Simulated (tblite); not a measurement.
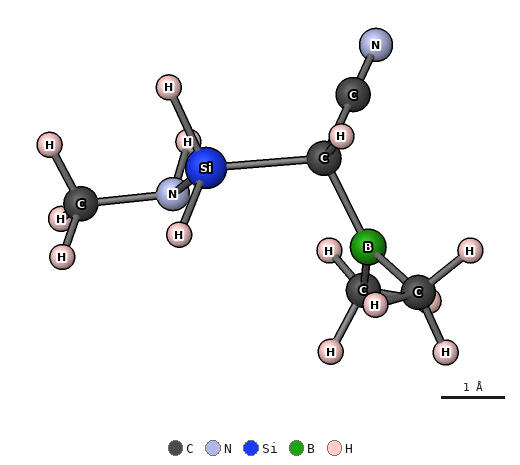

**Figure 1.** The structure as given in the input (ball-and-stick view, seen at a tilt).

# Run report: C5H13BN2Si, geometry relaxation

The run: geometry relaxation of C5H13BN2Si, SMILES CN[SiH2][C@H](C#N)B(C)C. Method and program: GFN2-xTB geometry optimisation, gas phase (tblite 0.8.0).

## Input file
```
{"job": {"xc": "GFN2-xTB", "basis": "xTB", "kind": "relax"}, "charge": 0, "multiplicity": 1}
C      3.144000    -0.982100    -0.010800
N      1.777600    -0.712900     0.463500
Si     1.209900     0.848900    -0.180600
C     -0.556600     1.197800     0.366300
C     -0.632600     1.170700     1.846000
N     -0.696100     1.157900     2.991800
B     -1.568700     0.126500    -0.256800
C     -1.526100    -1.410400     0.174400
C     -2.642500     0.606500    -1.316700
H      3.833100    -0.177900     0.314000
H      3.490100    -1.944300     0.409100
H      3.137300    -1.072000    -1.116300
H      1.825000    -0.612100     1.522600
H      1.244200     0.817000    -1.656500
H      2.070200     1.943600     0.296900
H     -0.834400     2.206300     0.032700
H     -1.293300    -2.032500    -0.714900
H     -0.767800    -1.595700     0.952500
H     -2.525000    -1.707300     0.575200
H     -3.297100     1.379100    -0.850300
H     -3.273200    -0.238700    -1.650000
H     -2.128400     1.051000    -2.193000
```

The first line tells a small driver script what to run in tblite; the rest is the geometry in Å.

Launch command:
```bash
OMP_NUM_THREADS=1 python <driver script> task.json out
```

## Output
```
step      E/eV     max force
  0    -710.14873    1.924
  1    -710.32344    2.041
  2    -710.27990    5.731
  3    -710.43420    0.657
  4    -710.45163    0.338
  5    -710.47544    0.335
  6    -710.48760    0.324
  7    -710.50944    0.368
  8    -710.52736    0.319
  9    -710.54207    0.246
 10    -710.55016    0.191
 11    -710.55526    0.150
 12    -710.55993    0.178
 13    -710.56463    0.180
 14    -710.56826    0.115
 15    -710.57072    0.118
 16    -710.57296    0.121
 17    -710.57562    0.150
 18    -710.57843    0.159
 19    -710.58068    0.110
 20    -710.58241    0.104
 21    -710.58432    0.134
 22    -710.58710    0.176
 23    -710.59012    0.161
 24    -710.59295    0.124
 25    -710.59569    0.128
 26    -710.59883    0.155
 27    -710.60240    0.143
 28    -710.60584    0.135
 29    -710.60866    0.121
 30    -710.61122    0.111
 31    -710.61411    0.145
 32    -710.61725    0.129
 33    -710.62020    0.126
 34    -710.62275    0.132
 35    -710.62519    0.135
 36    -710.62797    0.119
 37    -710.63085    0.115
 38    -710.63309    0.088
 39    -710.63442    0.082
 40    -710.63533    0.075
 41    -710.63631    0.097
 42    -710.63730    0.093
 43    -710.63835    0.079
 44    -710.63943    0.069
 45    -710.64011    0.063
 46    -710.64091    0.065
 47    -710.64157    0.059
 48    -710.64213    0.054
 49    -710.64270    0.056
 50    -710.64342    0.071
 51    -710.64432    0.101
 52    -710.64521    0.103
 53    -710.64590    0.076
 54    -710.64639    0.054
 55    -710.64679    0.042
 56    -710.64719    0.047
 57    -710.64754    0.040
 58    -710.64783    0.046
 59    -710.64811    0.051
 60    -710.64845    0.050
 61    -710.64882    0.053
 62    -710.64912    0.037
 63    -710.64912    0.037
 64    -710.64923    0.063
 65    -710.64937    0.128
 66    -710.64955    0.035
 67    -710.64972    0.067
 68    -710.64999    0.101
 69    -710.65017    0.067
 70    -710.65033    0.026
 71    -710.65049    0.054
 72    -710.65068    0.081
 73    -710.65088    0.066
 74    -710.65109    0.034
 75    -710.65134    0.068
 76    -710.65164    0.107
 77    -710.65190    0.093
 78    -710.65207    0.037
 79    -710.65219    0.030
 80    -710.65235    0.077
 81    -710.65259    0.107
 82    -710.65289    0.090
 83    -710.65318    0.046
 84    -710.65345    0.042
 85    -710.65369    0.081
 86    -710.65392    0.076
 87    -710.65415    0.041
 88    -710.65439    0.042
 89    -710.65467    0.086
 90    -710.65500    0.105
 91    -710.65535    0.075
 92    -710.65568    0.048
 93    -710.65598    0.058
 94    -710.65627    0.082
 95    -710.65654    0.061
 96    -710.65678    0.045
 97    -710.65706    0.057
 98    -710.65742    0.107
 99    -710.65785    0.115
100    -710.65831    0.077
101    -710.65878    0.060
102    -710.65932    0.110
103    -710.65988    0.132
104    -710.66017    0.088
105    -710.66053    0.044
106    -710.66078    0.034
107    -710.66106    0.063
108    -710.66146    0.089
109    -710.66196    0.074
110    -710.66234    0.046
111    -710.66261    0.049
112    -710.66293    0.089
113    -710.66330    0.102
114    -710.66365    0.062
115    -710.66400    0.034
116    -710.66430    0.062
117    -710.66467    0.084
118    -710.66510    0.067
119    -710.66545    0.040
120    -710.66569    0.040
121    -710.66587    0.044
122    -710.66608    0.045
123    -710.66646    0.041
124    -710.66685    0.054
125    -710.66731    0.056
126    -710.66783    0.051
127    -710.66834    0.039
128    -710.66866    0.066
129    -710.66868    0.117
130    -710.66886    0.043
131    -710.66872    0.220
132    -710.66908    0.040
133    -710.66917    0.021
134    -710.66940    0.055
135    -710.66950    0.047
136    -710.66963    0.019
137    -710.66971    0.017
138    -710.66977    0.025
139    -710.66981    0.018
140    -710.66987    0.017
141    -710.66995    0.036
142    -710.67006    0.051
143    -710.67018    0.043
144    -710.67029    0.021
145    -710.67039    0.025
146    -710.67049    0.054
147    -710.67063    0.066
148    -710.67086    0.051
149    -710.67104    0.036
150    -710.67125    0.036
151    -710.67144    0.043
152    -710.67160    0.042
153    -710.67170    0.049
154    -710.67188    0.026
155    -710.67203    0.025
156    -710.67222    0.029
157    -710.67238    0.033
158    -710.67265    0.036
159    -710.67289    0.032
160    -710.67312    0.029
161    -710.67333    0.032
162    -710.67356    0.032
163    -710.67379    0.025
164    -710.67396    0.026
165    -710.67402    0.043
166    -710.67417    0.025
167    -710.67426    0.021
168    -710.67440    0.016
169    -710.67445    0.016
170    -710.67453    0.014
171    -710.67457    0.013
172    -710.67461    0.011
173    -710.67463    0.010
174    -710.67466    0.010
175    -710.67469    0.013
176    -710.67473    0.015
177    -710.67477    0.014
178    -710.67480    0.015
179    -710.67483    0.012
180    -710.67487    0.012
181    -710.67490    0.015
182    -710.67494    0.014
183    -710.67496    0.012
184    -710.67499    0.015
185    -710.67501    0.015
186    -710.67504    0.012
187    -710.67506    0.011
188    -710.67508    0.011
189    -710.67510    0.012
190    -710.67512    0.012
191    -710.67515    0.013
192    -710.67518    0.013
193    -710.67520    0.012
194    -710.67523    0.014
195    -710.67525    0.021
196    -710.67526    0.023
197    -710.67528    0.013
198    -710.67531    0.010
199    -710.67532    0.008
200    -710.67533    0.013
201    -710.67535    0.016
202    -710.67537    0.015
203    -710.67539    0.012
204    -710.67540    0.007
205    -710.67541    0.007
206    -710.67541    0.005
207    -710.67541    0.004
208    -710.67542    0.004
```

## Trajectory as extended XYZ (Å, eV, eV/Å), 5 of the 12 frames kept, from step=0 to step=208
```
22
Properties=species:S:1:pos:R:3:forces:R:3 step=0 energy=-710.14873
C     3.1440   -0.9821   -0.0108   -0.0660  -0.3590   0.1550
N     1.7776   -0.7129    0.4635    0.4010   1.5760   0.8410
Si    1.2099    0.8489   -0.1806    0.6270  -0.8530   0.0470
C    -0.5566    1.1978    0.3663   -1.1250  -0.2390   1.5420
C    -0.6326    1.1707    1.8460    0.1200   0.0870  -1.4670
N    -0.6961    1.1579    2.9918    0.0420  -0.0180  -0.3860
B    -1.5687    0.1265   -0.2568    0.0920  -0.2800   0.2790
C    -1.5261   -1.4104    0.1744   -0.0950   0.3580   0.1330
C    -2.6425    0.6065   -1.3167   -0.0440  -0.0110   0.0800
H     3.8331   -0.1779    0.3140   -0.0970  -0.4660  -0.3800
H     3.4901   -1.9443    0.4091   -0.1190   0.4090  -0.1740
H     3.1373   -1.0720   -1.1163    0.0230   0.1930   0.7390
H     1.8250   -0.6121    1.5226   -0.2180  -0.4890  -1.5490
H     1.2442    0.8170   -1.6565    0.0050  -0.0830   0.2080
H     2.0702    1.9436    0.2969   -0.0220   0.1190  -0.0520
H    -0.8344    2.2063    0.0327    0.1900  -0.1220   0.2270
H    -1.2933   -2.0325   -0.7149   -0.2480   0.2520   0.6700
H    -0.7678   -1.5957    0.9525   -0.3940  -0.1190  -0.4080
H    -2.5250   -1.7073    0.5752    0.7990   0.0170  -0.3950
H    -3.2971    1.3791   -0.8503    0.4150  -0.4770  -0.5650
H    -3.2732   -0.2387   -1.6500    0.2430   0.6470   0.0050
H    -2.1284    1.0510   -2.1930   -0.5280  -0.1440   0.4500
22
Properties=species:S:1:pos:R:3:forces:R:3 step=56 energy=-710.64719
C     3.0859   -0.9746    0.0661    0.0160  -0.0040  -0.0050
N     1.8121   -0.3962    0.4222    0.0000  -0.0060  -0.0050
Si    1.1516    0.9925   -0.3218   -0.0420  -0.0090   0.0100
C    -0.6076    1.1802    0.4591    0.0080  -0.0010   0.0380
C    -0.4293    1.0042    1.8591    0.0010  -0.0030   0.0050
N    -0.2670    0.8328    2.9825   -0.0230   0.0200  -0.0360
B    -1.5578    0.1158   -0.1973    0.0250   0.0150   0.0240
C    -1.5427   -1.3867    0.2682   -0.0090  -0.0030   0.0140
C    -2.5142    0.5794   -1.3634    0.0000   0.0040   0.0010
H     3.9241   -0.4918    0.5794   -0.0140  -0.0030  -0.0060
H     3.0974   -2.0381    0.3105   -0.0090   0.0160  -0.0040
H     3.2305   -0.8596   -1.0059    0.0210  -0.0010   0.0110
H     1.5684   -0.5710    1.3877    0.0300  -0.0130  -0.0100
H     1.0646    0.7280   -1.7591   -0.0100  -0.0020  -0.0200
H     1.8421    2.2759   -0.1045    0.0200   0.0180  -0.0050
H    -0.9207    2.2105    0.2749    0.0040  -0.0350   0.0100
H    -1.2503   -2.0344   -0.5585    0.0060   0.0010   0.0050
H    -0.8760   -1.5917    1.1015   -0.0030   0.0000   0.0110
H    -2.5415   -1.7115    0.5584   -0.0120  -0.0180   0.0030
H    -3.2469    1.2935   -0.9866   -0.0090   0.0120  -0.0200
H    -3.0672   -0.2353   -1.8240    0.0010   0.0000  -0.0220
H    -1.9661    1.0974   -2.1495    0.0000   0.0150   0.0000
22
Properties=species:S:1:pos:R:3:forces:R:3 step=113 energy=-710.66330
C     3.1482   -0.9241   -0.0131    0.0000  -0.0120   0.0030
N     1.8310   -0.4633    0.3579   -0.0160  -0.0080   0.0030
Si    1.1275    0.9332   -0.3307   -0.0290   0.0210   0.0030
C    -0.6051    1.1517    0.4983    0.0300   0.0040  -0.0310
C    -0.4089    0.9997    1.8963   -0.0010  -0.0140   0.1010
N    -0.2418    0.8591    3.0233   -0.0040  -0.0050  -0.0500
B    -1.5905    0.1182   -0.1508   -0.0090  -0.0070   0.0160
C    -1.6994   -1.3554    0.3918    0.0040  -0.0140  -0.0050
C    -2.4341    0.5788   -1.4034    0.0180   0.0040  -0.0020
H     3.9399   -0.4289    0.5555    0.0170   0.0180   0.0250
H     3.2306   -1.9989    0.1439   -0.0100  -0.0500   0.0140
H     3.3062   -0.7118   -1.0666    0.0110   0.0030  -0.0400
H     1.5975   -0.7098    1.3095   -0.0060   0.0150  -0.0040
H     0.9787    0.6784   -1.7665    0.0090   0.0260  -0.0080
H     1.8530    2.2009   -0.1236   -0.0160   0.0060  -0.0190
H    -0.8932    2.1870    0.3053   -0.0020  -0.0050  -0.0160
H    -1.1288   -2.0073   -0.2710    0.0130  -0.0210   0.0000
H    -1.3047   -1.4982    1.3953    0.0000   0.0340   0.0010
H    -2.7204   -1.7331    0.3776   -0.0060   0.0010  -0.0100
H    -3.3120    1.1311   -1.0655   -0.0090   0.0050   0.0080
H    -2.8024   -0.2442   -2.0115    0.0100  -0.0140   0.0120
H    -1.8818    1.2562   -2.0528   -0.0020   0.0140  -0.0030
22
Properties=species:S:1:pos:R:3:forces:R:3 step=151 energy=-710.67144
C     3.1216   -0.9394   -0.0526    0.0000  -0.0080  -0.0030
N     1.8044   -0.4613    0.2972    0.0030   0.0240   0.0010
Si    1.1302    0.9664   -0.3586   -0.0190   0.0120  -0.0120
C    -0.5871    1.1489    0.5077   -0.0090  -0.0040   0.0170
C    -0.3639    0.9647    1.8994   -0.0080   0.0150  -0.0400
N    -0.1721    0.7848    3.0162    0.0010   0.0010   0.0390
B    -1.5794    0.1184   -0.1400   -0.0140   0.0240   0.0160
C    -1.7414   -1.3294    0.4598    0.0030   0.0260  -0.0110
C    -2.3870    0.5668   -1.4190    0.0070   0.0010   0.0060
H     3.9074   -0.4696    0.5466    0.0040  -0.0070  -0.0030
H     3.1770   -2.0195    0.0867    0.0060  -0.0150   0.0030
H     3.3095   -0.7102   -1.0989    0.0020  -0.0040   0.0000
H     1.5526   -0.7087    1.2445    0.0100  -0.0120  -0.0020
H     0.9745    0.7637   -1.8015   -0.0030  -0.0050   0.0000
H     1.8633    2.2268   -0.1336   -0.0130  -0.0080   0.0130
H    -0.8952    2.1827    0.3395    0.0140  -0.0090  -0.0070
H    -0.9588   -1.9681    0.0485    0.0130  -0.0030  -0.0130
H    -1.6225   -1.3598    1.5412   -0.0020  -0.0040   0.0070
H    -2.6908   -1.7982    0.2098    0.0040  -0.0070  -0.0060
H    -3.3699    0.9296   -1.1137   -0.0010  -0.0120   0.0080
H    -2.5695   -0.2497   -2.1144    0.0040  -0.0020   0.0000
H    -1.9135    1.3804   -1.9655   -0.0010  -0.0040  -0.0140
22
Properties=species:S:1:pos:R:3:forces:R:3 step=208 energy=-710.67542
C     3.0644   -0.9966   -0.0765    0.0000   0.0000  -0.0010
N     1.7842   -0.4536    0.3142   -0.0020  -0.0010  -0.0020
Si    1.1326    0.9900   -0.3307    0.0010   0.0000  -0.0010
C    -0.5955    1.1854    0.5117    0.0000   0.0000   0.0000
C    -0.3918    1.0281    1.9092   -0.0010   0.0010   0.0000
N    -0.2195    0.8749    3.0334   -0.0010  -0.0010  -0.0020
B    -1.5650    0.1362   -0.1379   -0.0020   0.0000   0.0030
C    -1.6622   -1.3246    0.4425    0.0000  -0.0010   0.0000
C    -2.3944    0.5589   -1.4110    0.0010  -0.0010   0.0010
H     3.8927   -0.5643    0.4931   -0.0010   0.0010   0.0010
H     3.0722   -2.0781    0.0681    0.0000   0.0000  -0.0010
H     3.2284   -0.7823   -1.1298    0.0010  -0.0010  -0.0010
H     1.5511   -0.6915    1.2687   -0.0020   0.0000   0.0000
H     0.9901    0.8024   -1.7768    0.0010   0.0010   0.0020
H     1.8719    2.2399   -0.0744   -0.0010  -0.0020  -0.0010
H    -0.9021    2.2154    0.3204    0.0020   0.0010   0.0020
H    -0.8011   -1.8940    0.0889   -0.0010   0.0000   0.0000
H    -1.6186   -1.3550    1.5300    0.0010   0.0010  -0.0010
H    -2.5505   -1.8659    0.1241    0.0000   0.0010   0.0010
H    -3.4105    0.8150   -1.1064    0.0010  -0.0010  -0.0020
H    -2.4931   -0.2493   -2.1331    0.0010   0.0000   0.0010
H    -1.9936    1.4285   -1.9287   -0.0010   0.0000   0.0000
```

## Key numbers

| quantity | value |
| --- | --- |
| outcome | converged |
| total energy | −710.6754 eV |
| hardware | 1 CPU thread, shared host |
| wall time | 1.9 s |
| peak memory | 0.21 GiB |

Hardware used: one thread of Arm Neoverse V1. The machine was shared with other jobs.
